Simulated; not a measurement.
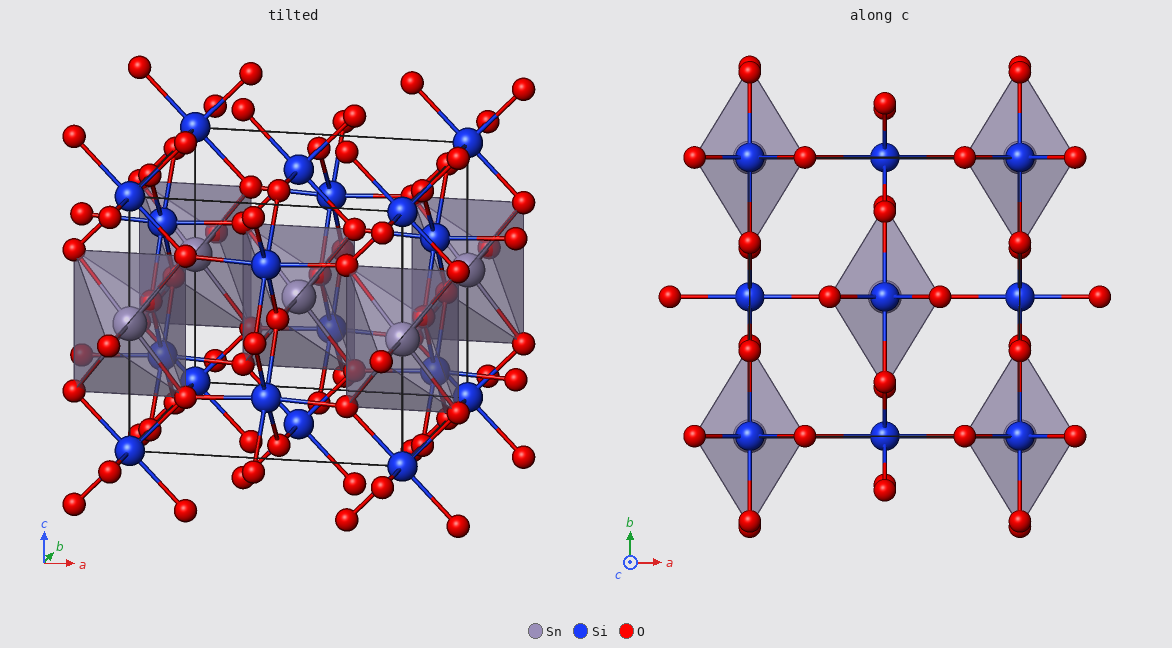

Polyhedral representation of a periodic structure, projected slightly off an axis and along the c axis. The parallelepiped is the conventional unit cell. Some atoms of the next cells are drawn as well.

Si₃SnO₈, space group Cmmm (No. 65), a = 6.020 Å, b = 6.210 Å, c = 5.647 Å, α = 90.00°, β = 90.00°, γ = 90.00°. The cell started as a structure type filled with these elements by a generator (whether the compound takes this form wasn't checked). Earlier steps of the study may have refined or changed the cell and positions. A calculation with the program used it as input.

This one geometry was computed with an electronic-structure code (DFT, plane waves, PAW) at five levels of theory: HSE06, PBE0, PBE, r2SCAN and PBE with spin-orbit coupling. It was relaxed beforehand with r2SCAN.

> Which level gives the highest pressure at this volume, and what does that say about its equilibrium volume?

Highest: PBE (9.1 GPa) and PBE with spin-orbit coupling (9.0 GPa), which points to the largest equilibrium volume. Lowest, with the smallest volume: HSE06 (-1.8 GPa) and PBE0 (-1.9 GPa). Levels within 0.5 GPa of each other can't be told apart.

> How does the band gap change with the level of theory?

PBE: a gap of 3.55 eV, direct; PBE with spin-orbit coupling: a gap of 3.56 eV, direct; r2SCAN: a gap of 4.35 eV, direct; HSE06: a gap of 5.52 eV, direct; PBE0: a gap of 6.27 eV, direct.

> Collect the results in a table.

| level | cutoff (eV) | k-mesh of the run's cell | gap (eV) | pressure (GPa) |
| --- | --- | --- | --- | --- |
| HSE06 | 420 | 4×4×4 | 5.52 | -1.8 |
| PBE0 | 420 | 4×4×4 | 6.27 | -1.9 |
| PBE | 420 | 6×6×4 | 3.55 | 9.1 |
| r2SCAN | 500 | 6×6×4 | 4.35 | 0.0 |
| PBE with spin-orbit coupling | 420 | 6×6×4 | 3.56 | 9.0 |

Gaps are taken on the k-mesh, the band path or extra points of each run.

Time and hardware: 5 timed runs behind this (inputs of 12 atoms) took 6.9 to 56 s of wall time each (median 19 s), on one NVIDIA H100 GPU, with 2 threads of AMD EPYC 7R13 (Zen 3). Among them: r2SCAN single point, 6.9 s; PBE band structure, 19 s; HSE06 single point, 52 s; PBE0 single point, 56 s. The times give a sense of scale, and aren't a controlled comparison. The hosts were shared, and the program was a development build.
